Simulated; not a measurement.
## Geometry relaxation of CH4AlCl2F (part 2 of 2)

CH4AlCl2F; RKS PBE-D4/def2-SVP. It belongs to a series of runs on one base structure; here: end point B relaxed.

Geometry of the input (Å):
```
Al -0.0714  -0.5721  -0.5427
C  -0.0353  -0.2169  2.5989
H  -0.9725  -0.1538  3.1831
H  0.8171  -0.4606  3.2617
H  0.1603  0.7608  2.1124
Cl 1.8058  0.2582  -0.9329
Cl -1.8424  0.4152  -1.0438
F  -0.1590  -2.1471  0.0464
H  -0.1330  -1.0434  1.8621
```

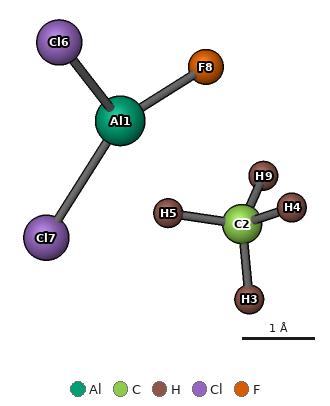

The geometry at step 10 of the log (ball-and-stick view, seen at a tilt; atoms are numbered from 1 in the order of the input).

**Trajectory as extended XYZ, continued**
```
9
Properties=species:S:1:pos:R:3:forces:R:3 step=4 energy=-35436.33336
Al   -0.0615   -0.5490   -0.1737   -0.0239  -0.2125  -0.0333
C    -0.0454   -0.2311    2.3833   -0.0545  -0.1807  -0.0820
H    -0.9678   -0.0203    2.9595    0.0398   0.0076  -0.1553
H     0.8269   -0.3132    3.0636   -0.0333   0.0385  -0.1747
H     0.1469    0.6204    1.6832   -0.0076  -0.0580   0.2645
Cl    1.8099    0.3155   -0.5554    0.0983   0.0452  -0.0395
Cl   -1.8286    0.4769   -0.6382   -0.0535   0.0481   0.0265
F    -0.1457   -2.2270   -0.0621    0.0123   0.0758  -0.0126
H    -0.1652   -1.2320    1.8849    0.0225   0.2360   0.2065
9
Properties=species:S:1:pos:R:3:forces:R:3 step=5 energy=-35436.34054
Al   -0.0577   -0.5605   -0.1878    0.0130   0.1626  -0.0635
C    -0.0489   -0.2278    2.3943   -0.0065  -0.0385  -0.0493
H    -0.9746   -0.0252    2.9630   -0.0023   0.0018  -0.0590
H     0.8250   -0.3153    3.0668   -0.0037   0.0070  -0.0473
H     0.1453    0.6362    1.7188   -0.0068  -0.0134   0.0728
Cl    1.8159    0.3048   -0.5799    0.0187   0.0144   0.0019
Cl   -1.8281    0.4715   -0.6378   -0.0125   0.0287   0.0400
F    -0.1434   -2.2273   -0.0790    0.0002  -0.2163   0.0290
H    -0.1639   -1.2161    1.8868    0.0001   0.0537   0.0755
9
Properties=species:S:1:pos:R:3:forces:R:3 step=6 energy=-35436.34334
Al   -0.0542   -0.5634   -0.1887    0.0041  -0.0469  -0.0056
C    -0.0515   -0.2282    2.3871    0.0054   0.0261   0.0073
H    -0.9850   -0.0241    2.9395   -0.0159   0.0046   0.0096
H     0.8183   -0.3133    3.0625    0.0049  -0.0036   0.0316
H     0.1504    0.6379    1.7210   -0.0013   0.0075  -0.0263
Cl    1.8197    0.3072   -0.5835   -0.0286  -0.0169  -0.0013
Cl   -1.8287    0.4805   -0.6068    0.0234  -0.0093   0.0220
F    -0.1385   -2.2397   -0.0730    0.0105   0.0678  -0.0113
H    -0.1609   -1.2166    1.8870   -0.0025  -0.0294  -0.0259
9
Properties=species:S:1:pos:R:3:forces:R:3 step=7 energy=-35436.34480
Al   -0.0564   -0.5640   -0.1895    0.0153  -0.0118   0.0011
C    -0.0500   -0.2280    2.3869   -0.0114  -0.0059  -0.0191
H    -1.0037   -0.0186    2.8990   -0.0472   0.0087   0.0238
H     0.7890   -0.3104    3.0993    0.0379  -0.0067   0.0428
H     0.1833    0.6320    1.7241    0.0174   0.0177  -0.0357
Cl    1.8113    0.3045   -0.6084   -0.0025   0.0032  -0.0039
Cl   -1.8337    0.4835   -0.5768   -0.0053  -0.0005   0.0108
F    -0.1336   -2.2386   -0.0781   -0.0015   0.0063  -0.0042
H    -0.1367   -1.2203    1.8887   -0.0028  -0.0110  -0.0157
9
Properties=species:S:1:pos:R:3:forces:R:3 step=8 energy=-35436.34496
Al   -0.0555   -0.5657   -0.1931    0.0154  -0.0104   0.0022
C    -0.0507   -0.2272    2.3897    0.0013  -0.0380  -0.0220
H    -1.0048   -0.0084    2.8955   -0.0662   0.0146   0.0320
H     0.7842   -0.3112    3.1066    0.0391  -0.0087   0.0454
H     0.1927    0.6256    1.7229    0.0242   0.0458  -0.0498
Cl    1.8094    0.3084   -0.6117    0.0002   0.0036  -0.0029
Cl   -1.8350    0.4803   -0.5720   -0.0114   0.0024   0.0091
F    -0.1296   -2.2404   -0.0882   -0.0009   0.0067   0.0080
H    -0.1411   -1.2210    1.8956   -0.0018  -0.0161  -0.0220
9
Properties=species:S:1:pos:R:3:forces:R:3 step=9 energy=-35436.33561 accepted=F
Al   -0.0614   -0.5674   -0.1961    0.0001   0.0675   0.0058
C    -0.0445   -0.2266    2.3903   -0.0423   0.2251   0.2673
H    -1.0724    0.0652    2.7276    0.5043  -0.1234  -0.1524
H     0.6628   -0.3339    3.2572   -0.3347   0.0839  -0.4470
H     0.3734    0.5816    1.7297   -0.0929  -0.2435   0.2729
Cl    1.7671    0.3338   -0.7046    0.0207   0.0337  -0.0029
Cl   -1.8713    0.4634   -0.4562   -0.0162  -0.0121  -0.0201
F    -0.0928   -2.2413   -0.1154   -0.0200  -0.0656   0.0338
H    -0.0913   -1.2346    1.9127   -0.0190   0.0343   0.0428
9
Properties=species:S:1:pos:R:3:forces:R:3 step=10 energy=-35436.34819
Al   -0.0571   -0.5637   -0.1892   -0.0007   0.0070   0.0071
C    -0.0489   -0.2285    2.3862   -0.0154  -0.0034  -0.0028
H    -1.0245    0.0413    2.8267    0.0032   0.0048  -0.0067
H     0.7330   -0.3420    3.1598   -0.0019  -0.0005   0.0028
H     0.2871    0.6007    1.7255    0.0154  -0.0054   0.0035
Cl    1.7873    0.3363   -0.6450    0.0045   0.0056  -0.0072
Cl   -1.8573    0.4604   -0.5305   -0.0062  -0.0037   0.0015
F    -0.1059   -2.2391   -0.0851    0.0011  -0.0048   0.0009
H    -0.1442   -1.2251    1.8970    0.0000   0.0003   0.0009
9
Properties=species:S:1:pos:R:3:forces:R:3 step=11 energy=-35436.34985
Al   -0.0597   -0.5609   -0.1912   -0.0004   0.0023   0.0103
C    -0.0461   -0.2296    2.3892   -0.0300   0.0721   0.0136
H    -1.0369    0.0939    2.7651    0.1381  -0.0294  -0.0486
H     0.6827   -0.3664    3.2153   -0.0803   0.0354  -0.1042
H     0.3746    0.5686    1.7297   -0.0287  -0.1099   0.1136
Cl    1.7648    0.3621   -0.6799    0.0129   0.0171  -0.0070
Cl   -1.8781    0.4406   -0.4993   -0.0092  -0.0027   0.0000
F    -0.0805   -2.2368   -0.0938   -0.0059  -0.0074   0.0118
H    -0.1512   -1.2311    1.9101    0.0035   0.0225   0.0104
9
Properties=species:S:1:pos:R:3:forces:R:3 step=12 energy=-35436.35169
Al   -0.0597   -0.5578   -0.1864   -0.0012   0.0128  -0.0004
C    -0.0448   -0.2316    2.3872   -0.0455   0.0462   0.0265
H    -1.0353    0.1173    2.7367    0.1074  -0.0231  -0.0280
H     0.6603   -0.3787    3.2309   -0.0610   0.0267  -0.0849
H     0.4118    0.5507    1.7358   -0.0073  -0.0666   0.0666
Cl    1.7542    0.3773   -0.6943    0.0076   0.0131  -0.0006
Cl   -1.8873    0.4297   -0.4881   -0.0077  -0.0002   0.0016
F    -0.0701   -2.2334   -0.0881   -0.0017  -0.0192   0.0088
H    -0.1594   -1.2331    1.9115    0.0096   0.0102   0.0104
9
Properties=species:S:1:pos:R:3:forces:R:3 step=13 energy=-35436.35277
Al   -0.0628   -0.5544   -0.1880    0.0004   0.0179   0.0746
C    -0.0442   -0.2364    2.3770   -0.0543   0.0620  -0.0143
H    -1.0200    0.1841    2.6853    0.1002  -0.0331  -0.0223
H     0.6221   -0.4034    3.2448   -0.0102   0.0194  -0.0028
H     0.4914    0.4979    1.7272   -0.0502  -0.0875   0.0732
Cl    1.7342    0.4219   -0.6878   -0.0090  -0.0064  -0.0412
Cl   -1.9125    0.4029   -0.4598    0.0155  -0.0127  -0.0274
F    -0.0413   -2.2298   -0.0764   -0.0011   0.0011  -0.0370
H    -0.1973   -1.2425    1.9229    0.0087   0.0394  -0.0027
9
Properties=species:S:1:pos:R:3:forces:R:3 step=14 energy=-35436.35150 accepted=F
Al   -0.0612   -0.5428   -0.1647    0.0111  -0.0007  -0.0885
C    -0.0442   -0.2429    2.3865   -0.0398   0.1659  -0.1020
H    -1.0062    0.2427    2.6500    0.1853  -0.0898  -0.0454
H     0.5781   -0.4332    3.2816   -0.0111   0.0242   0.0111
H     0.5699    0.4486    1.7497   -0.1403  -0.1571   0.1095
Cl    1.7018    0.4602   -0.7443   -0.0389  -0.0293   0.0529
Cl   -1.9261    0.3767   -0.4753    0.0252  -0.0116   0.0413
F    -0.0129   -2.2206   -0.0803    0.0046   0.0444   0.0292
H    -0.2296   -1.2484    1.9420    0.0038   0.0542  -0.0083
9
Properties=species:S:1:pos:R:3:forces:R:3 step=15 energy=-35436.35464
Al   -0.0611   -0.5467   -0.1729   -0.0061  -0.0198  -0.0146
C    -0.0456   -0.2413    2.3796   -0.0045   0.0057   0.0083
H    -1.0142    0.2006    2.6685    0.0024   0.0019  -0.0101
H     0.6056   -0.4011    3.2597    0.0026  -0.0061  -0.0052
H     0.5135    0.4701    1.7292    0.0057   0.0116   0.0152
Cl    1.7229    0.4336   -0.7097    0.0051   0.0037  -0.0045
Cl   -1.9143    0.3977   -0.4616   -0.0030   0.0003   0.0004
F    -0.0324   -2.2237   -0.0822    0.0015   0.0145   0.0031
H    -0.2048   -1.2489    1.9345   -0.0038  -0.0119   0.0073
```

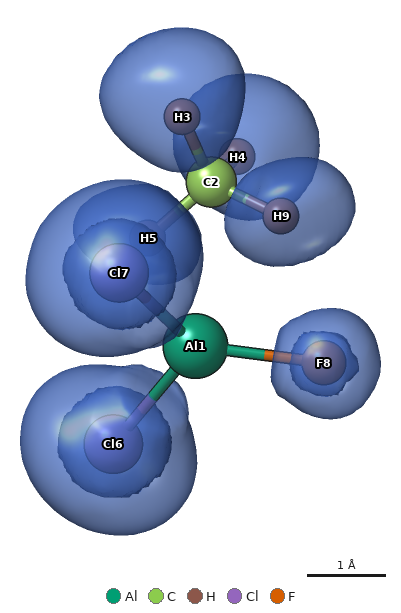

Isosurface of the ELF at 0.8 (blue), seen at an oblique angle. Only the valence region is drawn (cores and ρ < 0.01 e/Å³ removed). Along the contacts the grid gives the following. C2···Al1 (2.57 Å): the ELF peaks at about 0.70 in the valence shell of C, 0.8 Å from its nucleus, and is about 0.35 at the midpoint. Al–F (1.68 Å): the ELF peaks at about 0.90 in the valence shell of F, 0.5 Å from its nucleus, and is about 0.20 at the midpoint.

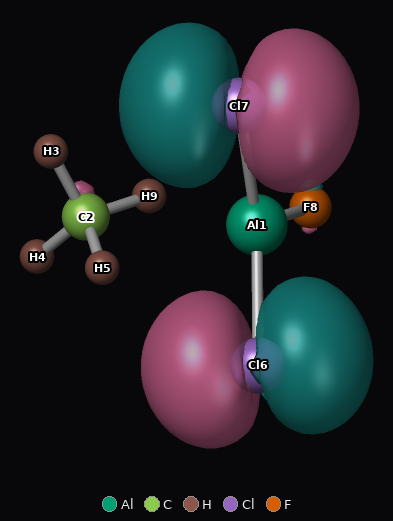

One frontier orbital at ±0.1 Å⁻³ᐟ² (teal and pink are the two phases), seen at a tilt. The HOMO−1, at −7.87 eV.

**Summary**

```csv
quantity,value
outcome,converged
total energy,−35436.3547 eV
mean-field energy,−35436.1431 eV
largest force (length of the vector) at the end,0.025 eV/Å
wall time,28 s (CPU time 54 s)
peak memory,0.15 GiB
```

Hardware: 2 threads of Arm Neoverse V2. The host was shared, and the program was a development build.
